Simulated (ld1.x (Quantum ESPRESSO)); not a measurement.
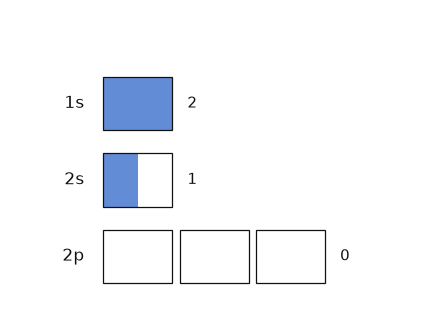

Fig. 1: The valence shells of the reference configuration: a box for each of the 2l + 1 orbitals, shaded by the share of the shell that is filled, with the electron count at the right.

# Li: pseudopotential generation

Lithium (Li, Z = 3), core none, reference valence 1s2 2s1 2p0, valence charge 3. Computed at this level: ultrasoft potential, Wu–Cohen, non-relativistic, made with ld1.x (Quantum ESPRESSO) 7.5.

**Log**
```
     Program LD1 v.7.5
     --------------------------- All-electron run ----------------------------

     Li

     atomic number is  3.00
     dft =WC   lsd =0 sic =0 latt =0  beta=0.20 tr2=1.0E-14
     Exchange-correlation= WC
                           (   1   4  11   4   0   0   0)
     mesh =1017 r(mesh) =  99.62247 a.u. xmin = -7.00 dx = 0.01250
     1 Ry =  13.60569312 eV

     n l     nl                  e(Ry)          e(Ha)          e(eV)
     1 0     1S 1( 2.00)        -3.7968        -1.8984       -51.6579
     2 0     2S 1( 1.00)        -0.2069        -0.1034        -2.8150
     2 1     2P 1( 0.00)        -0.0766        -0.0383        -1.0419

     final scf error:  4.6E-15 reached in  19 iterations

     Etot =     -14.828186 Ry,      -7.414093 Ha,    -201.747748 eV

     Ekin =      14.728995 Ry,       7.364497 Ha,     200.398183 eV
     Encl =     -34.102294 Ry,     -17.051147 Ha,    -463.985346 eV
     Eh   =       8.035854 Ry,       4.017927 Ha,     109.333369 eV
     Exc  =      -3.490741 Ry,      -1.745371 Ha,     -47.493954 eV

     normalization and overlap integrals

     s(1S/1S) =  1.000000  <r> =   0.5822  <r2> =    0.4654  r(max) =   0.3638
     s(2S/2S) =  1.000000  <r> =   3.9436  <r2> =   18.4850  r(max) =   3.2024
     s(2P/2P) =  1.000000  <r> =   5.0962  <r2> =   32.1303  r(max) =   3.9606

     ------------------------ End of All-electron run ------------------------

     --------------------- Generating US pseudopotential ---------------------

      Generating local potential from pseudized AE potential:
      Matching radius rcloc =   1.4000
      Enforcing V''(0)=0 (lloc=-2)

      Local pseudo, rcloc= 1.386 Estimated cut-off energy=    14.11 Ry
      Wfc-us  1S rcutus= 1.254  Estimated cut-off energy=    32.96 Ry
      Wfc-us  2S rcutus= 1.254  Estimated cut-off energy=    71.69 Ry
      Wfc-us  2P rcutus= 4.837  Estimated cut-off energy=     3.29 Ry
      Wfc-us  2P rcutus= 4.837  Estimated cut-off energy=     3.51 Ry

     Q pseudized with Bessel functions
     Expected ecutrho=     331.1786 due to l1=  0   l2=  1

     ------------------- End of pseudopotential generation -------------------

     --------------------------- All-electron run ----------------------------

     Li

     atomic number is  3.00
     dft =WC   lsd =0 sic =0 latt =0  beta=0.20 tr2=1.0E-14
     Exchange-correlation= WC
                           (   1   4  11   4   0   0   0)
     mesh =1017 r(mesh) =  99.62247 a.u. xmin = -7.00 dx = 0.01250
     1 Ry =  13.60569312 eV

     n l     nl                  e(Ry)          e(Ha)          e(eV)
     1 0     1S 1( 2.00)        -3.7968        -1.8984       -51.6579
     2 0     2S 1( 1.00)        -0.2069        -0.1034        -2.8150
     2 1     2P 1( 0.00)        -0.0766        -0.0383        -1.0419

     final scf error:  4.6E-15 reached in  19 iterations

     Etot =     -14.828186 Ry,      -7.414093 Ha,    -201.747748 eV

     Ekin =      14.728995 Ry,       7.364497 Ha,     200.398183 eV
     Encl =     -34.102294 Ry,     -17.051147 Ha,    -463.985346 eV
     Eh   =       8.035854 Ry,       4.017927 Ha,     109.333369 eV
     Exc  =      -3.490741 Ry,      -1.745371 Ha,     -47.493954 eV

     normalization and overlap integrals

     s(1S/1S) =  1.000000  <r> =   0.5822  <r2> =    0.4654  r(max) =   0.3638
     s(2S/2S) =  1.000000  <r> =   3.9436  <r2> =   18.4850  r(max) =   3.2024
     s(2P/2P) =  1.000000  <r> =   5.0962  <r2> =   32.1303  r(max) =   3.9606

     ------------------------ End of All-electron run ------------------------

     Computing logarithmic derivative in   5.18182
     Computing logarithmic derivative in   5.18182
     Computing the partial wave expansion
     R is outside the sphere for l=    0 j= 0.00
     R is outside the sphere for l=    0 j= 0.00
     R is outside the sphere for l=    1 j= 0.00
     R is outside the sphere for l=    1 j= 0.00

     ---------------------- Testing the pseudopotential ----------------------

     Li

     atomic number is  3.00   valence charge is  3.00
     dft =WC   lsd =0 sic =0 latt =0  beta=0.20 tr2=1.0E-14
     mesh =1017 r(mesh) =  99.62247 xmin = -7.00 dx = 0.01250

     n l     nl             e AE (Ry)        e PS (Ry)    De AE-PS (Ry)
     1 0     1S   1( 2.00)       -3.79678       -3.79678        0.00000
     2 0     2S   1( 1.00)       -0.20690       -0.20690        0.00000
     2 1     2P   1( 0.00)       -0.07658       -0.07658        0.00000

     eps = 1.1E-16  iter =  1

     Etot =     -14.828186 Ry,      -7.414093 Ha,    -201.747748 eV
     Etotps =   -14.502003 Ry,      -7.251002 Ha,    -197.309805 eV

     Ekin =       4.585685 Ry,       2.292842 Ha,      62.391418 eV
     Encl =     -16.025194 Ry,      -8.012597 Ha,    -218.033876 eV
     Ehrt =       7.653316 Ry,       3.826658 Ha,     104.128668 eV
     Ecxc =      -3.280730 Ry,      -1.640365 Ha,     -44.636607 eV
     Epseu=      -7.435079 Ry,      -3.717540 Ha,    -101.159408 eV

     ---------------------- End of pseudopotential test ----------------------
```

**Output of the test run (extracts)**
```
     ---------------------- Testing the pseudopotential ----------------------

     Li

     atomic number is  3.00   valence charge is  3.00
     dft =WC   lsd =0 sic =0 latt =0  beta=0.20 tr2=1.0E-14
     mesh =1017 r(mesh) =  99.62247 xmin = -7.00 dx = 0.01250

     n l     nl             e AE (Ry)        e PS (Ry)    De AE-PS (Ry)
     1 0     1S   1( 2.00)       -3.79678       -3.79678        0.00000
     2 0     2S   1( 1.00)       -0.20690       -0.20690       -0.00000
     2 1     2P   1( 0.00)       -0.07658       -0.07658       -0.00000

     eps = 1.2E-16  iter =  1

     Etot =     -14.828186 Ry,      -7.414093 Ha,    -201.747748 eV
     Etotps =   -14.502003 Ry,      -7.251002 Ha,    -197.309805 eV

     Ekin =       4.585685 Ry,       2.292842 Ha,      62.391418 eV
     Encl =     -16.025194 Ry,      -8.012597 Ha,    -218.033876 eV
     Ehrt =       7.653316 Ry,       3.826658 Ha,     104.128668 eV
     Ecxc =      -3.280730 Ry,      -1.640365 Ha,     -44.636607 eV
     Epseu=      -7.435079 Ry,      -3.717540 Ha,    -101.159408 eV

     ---------------------- End of pseudopotential test ----------------------

     ---------------------- Testing the pseudopotential ----------------------

     Li

     atomic number is  3.00   valence charge is  3.00
     dft =WC   lsd =0 sic =0 latt =0  beta=0.20 tr2=1.0E-14
     mesh =1017 r(mesh) =  99.62247 xmin = -7.00 dx = 0.01250

     n l     nl             e AE (Ry)        e PS (Ry)    De AE-PS (Ry)
     1 0     1S   1( 2.00)       -4.42003       -4.41568       -0.00435
     2 0     2S   1( 0.00)       -0.49516       -0.49516        0.00000
     2 1     2P   1( 0.00)       -0.34491       -0.34491        0.00000

     eps = 8.8E-30  iter = 41

     Etot =     -14.446423 Ry,      -7.223211 Ha,    -196.553596 eV
     Etotps =    -8.831369 Ry,      -4.415685 Ha,    -120.156900 eV
     dEtot_ae =       0.381763 Ry
     dEtot_ps =       5.670634 Ry,   Delta E=      -5.288871 Ry

     Ekin =      -8.831369 Ry,      -4.415685 Ha,    -120.156900 eV
     Encl =       0.000000 Ry,       0.000000 Ha,       0.000000 eV
     Ehrt =       0.000000 Ry,       0.000000 Ha,       0.000000 eV
     Ecxc =       0.000000 Ry,       0.000000 Ha,       0.000000 eV

     ---------------------- End of pseudopotential test ----------------------

     ---------------------- Testing the pseudopotential ----------------------

     Li

     atomic number is  3.00   valence charge is  3.00
     dft =WC   lsd =0 sic =0 latt =0  beta=0.20 tr2=1.0E-14
     mesh =1017 r(mesh) =  99.62247 xmin = -7.00 dx = 0.01250

     n l     nl             e AE (Ry)        e PS (Ry)    De AE-PS (Ry)
     1 0     1S   1( 2.00)       -4.08159       -4.08065       -0.00094
     2 0     2S   1( 0.50)       -0.38534       -0.38532       -0.00003
     2 1     2P   1( 0.00)       -0.23930       -0.23059       -0.00871  !

     eps = 8.9E-15  iter =  8

     Etot =     -14.680446 Ry,      -7.340223 Ha,    -199.737647 eV
     Etotps =   -14.354268 Ry,      -7.177134 Ha,    -195.299761 eV
     dEtot_ae =       0.147740 Ry
     dEtot_ps =       0.147736 Ry,   Delta E=       0.000004 Ry

     Ekin =       4.310609 Ry,       2.155304 Ha,      58.648822 eV
     Encl =     -15.179420 Ry,      -7.589710 Ha,    -206.526535 eV
     Ehrt =       6.914947 Ry,       3.457473 Ha,      94.082643 eV
     Ecxc =      -3.155936 Ry,      -1.577968 Ha,     -42.938696 eV
     Epseu=      -7.244467 Ry,      -3.622233 Ha,     -98.565995 eV

     ---------------------- End of pseudopotential test ----------------------
```

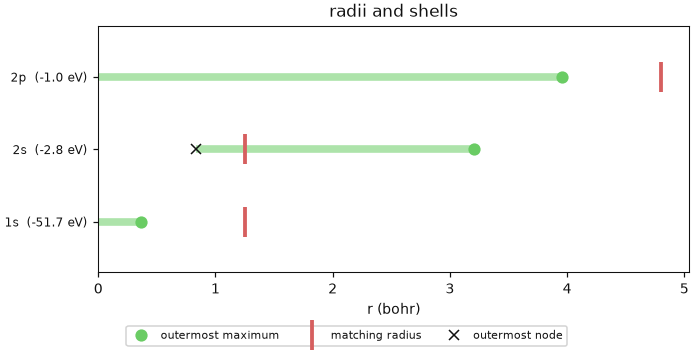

Fig. 2: Outer shells of the all-electron reference atom: each bar runs from the outermost node (or the nucleus) to the outermost maximum of u(r); the tick is the radius chosen for the pseudo-wave. Shells without a tick have no pseudo-wave of their own. Levels, nodes and maxima are from ld1.x, non-relativistic.

- Radii against the shells: 1s: 1.25 bohr, outside the maximum; 2s: 1.25 bohr, between node and maximum; 2p: 4.80 bohr, outside the maximum.

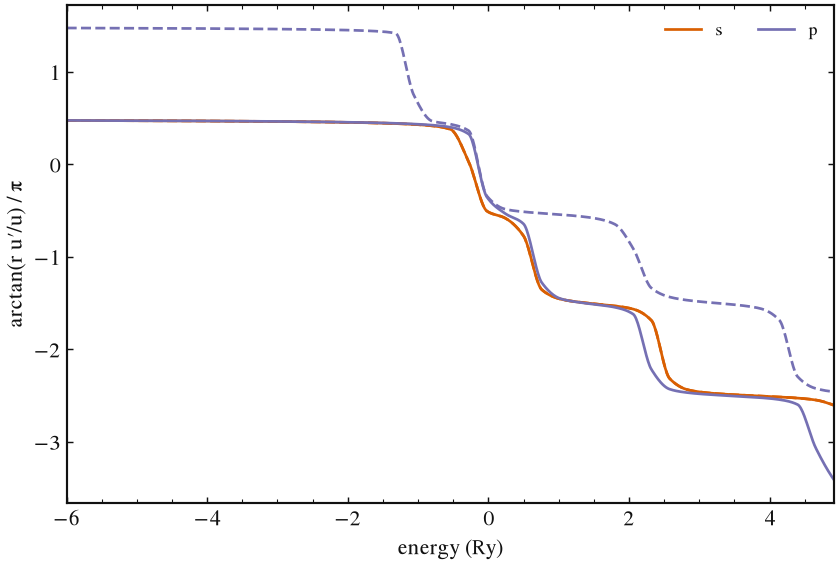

Fig. 3: Unwrapped phase arctan(r u′/u) in units of π against energy, all-electron (solid) and pseudo (dashed); the pseudo phase is matched to the all-electron one at the reference energy. Here u = r R(r). A near-vertical step is a level narrower than the spacing of the points behind the curves.

- Range over which the phases agree within 0.05 rad: s: over the whole range drawn; p: between about -0.1 and 0.0 Ry.
- Ghost states: Going away from the reference energies, the phases part by more than π/2 in: p at about 0.7 Ry (above its reference energy, pseudo phase higher); p at about -1.1 Ry (below its reference energy, pseudo phase higher, at the flagged ghost). Such a step is either a state that only one of the two atoms has or an ordinary level shifted in energy. The separate test gives: ghost state below the valence levels: p at -13.8 eV.
- First channel to depart above its reference energy: the p channel: its phase error passes 0.05 rad 0.1 Ry above its reference energy, while s stays within 0.05 rad to the top of the range.

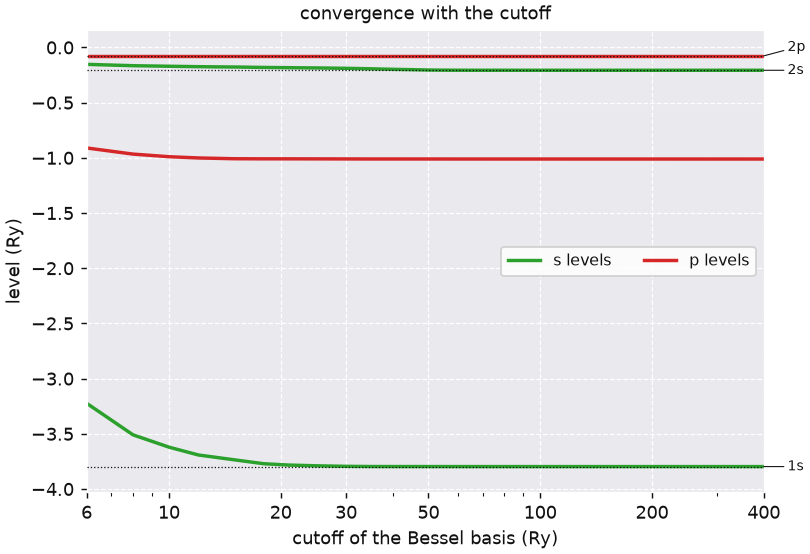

Fig. 4: The pseudo-atom Hamiltonian at the reference potential is diagonalised in spherical Bessel functions (20 bohr box) up to the cutoff. Curves: the lowest levels of each channel that holds a bound state. Dotted lines: the all-electron valence levels.

- Ghost states: ghost state below the valence levels: p at -13.8 eV. A ghost is a state of the pseudo-atom that lies below a valence level of its channel, or is bound in a channel without one, and matches no all-electron valence level; bound levels above the valence ones can be real empty states. In Ry: p -1.01.
- All-electron valence levels: 1s: -3.8 Ry; 2s: -0.21 Ry; 2p: -0.08 Ry.
- Onset of the ghost: the lowest p curve lies clearly below the lowest valence level of its channel already at the lowest cutoff, 6 Ry, and ends at -1.01 Ry.

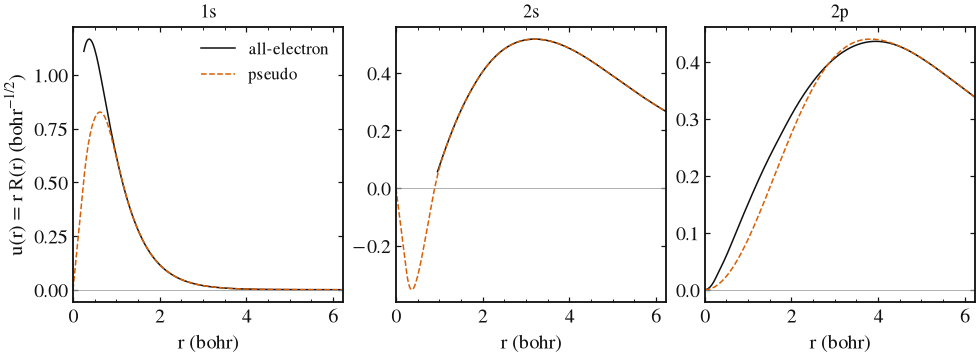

Fig. 5: Pseudo-waves (dashed) against the all-electron radial functions (solid). The innermost oscillations of some all-electron curves aren't drawn. Reference configuration 1s2 2s1 2p0.

- Matching radii: 1s at 1.25 bohr; 2s at 1.25 bohr; 2p at 4.80 bohr. The curves merge smoothly, so the plot gives these only roughly.
- Nodes of the pseudo-waves: 1s has no node; 2s has a node at about 0.9 bohr; 2p has no node. A node in 2s is allowed, since a lower shell of the same l is also in the valence. The potential isn't sound: its ghost test gives ghost state below the valence levels: p at -13.8 eV.

**Input**
```
 &input
   title='Li', zed=3., rel=0, dft='WC', iswitch=3,
   config='[He] 2s1 2p0',
   nld=2, rlderiv=5.20, eminld=-6.0, emaxld=5.0, deld=0.02
 /
 &inputp
   pseudotype=3, tm=.true., lloc=-2, rcloc=1.40,
   nlcc=.false.,
   which_augfun='PSQ', rmatch_augfun_nc=.true.,
   file_pseudopw='Li.UPF', file_wfcaegen='ae.wfc', file_wfcncgen='nc.wfc', file_beta='beta', file_chi='chi', file_wfcusgen='us.wfc'
 /
4
1S  1  0   2.00   0.00  0.95  1.25  0.0
2S  2  0   1.00   0.00  0.95  1.25  0.0
2P  2  1   0.00   0.00  3.85  4.80  0.0
2P  2  1   0.00   2.75  3.85  4.80  0.0
 &test
   configts(1)='1s2 2s1 2p0'
 /
```

**Input of the test run**
```
 &input
   title='Li', zed=3., rel=0, dft='WC', iswitch=2,
   config='[He] 2s1 2p0'
 /
 &test
   file_pseudo='Li.UPF', nconf=5,
   configts(1)='1s2 2s1 2p0',
   configts(2)='1s2 2s0 2p0',
   configts(3)='1s2 2s0.5 2p0',
   configts(4)='1s2 2s0 2p1',
   configts(5)='1s1 2s1 2p0'
 /
```

Run as:
```bash
ld1.x < Li.in > Li.out
```

**Key numbers**

- outcome: generated, with a ghost state
- cutoffs needed: 40 Ry and 60 Ry (the cutoffs, on a coarse ladder, from which the occupation-weighted sum of valence levels, in a spherical-Bessel basis at the reference potential, stays within 10 and 1 mRy of its value at 400 Ry); ghost states and empty shells don't enter this sum
- ghost test: ghost state below the valence levels: p at -13.8 eV (spherical-Bessel basis up to 400 Ry, 20 bohr box)
- configuration tests: test run stopped at test 3 of 4 (negative rho), 1 before it not solved
- lowest eigenvalue of the overlap operator S in a Bessel basis (separate test): 0.11 (p channel)
- density cutoff estimated by the generator: 331 Ry
- largest excitation error among the tests solved: +0.1 meV (all-electron minus pseudo) for 1s2 2s0.5 2p0
- range over which the phases arctan(r u′/u) at the test radius agree within 0.05 rad (a looser test near the poles than one of phase shifts): s: over the whole range computed; p: between about -0.1 and 0.0 Ry
- hardware: 1 CPU thread, shared host
- wall time: 0.66 s

**Remarks**

The potential has a bound ghost state, so it can't be used as it stands.
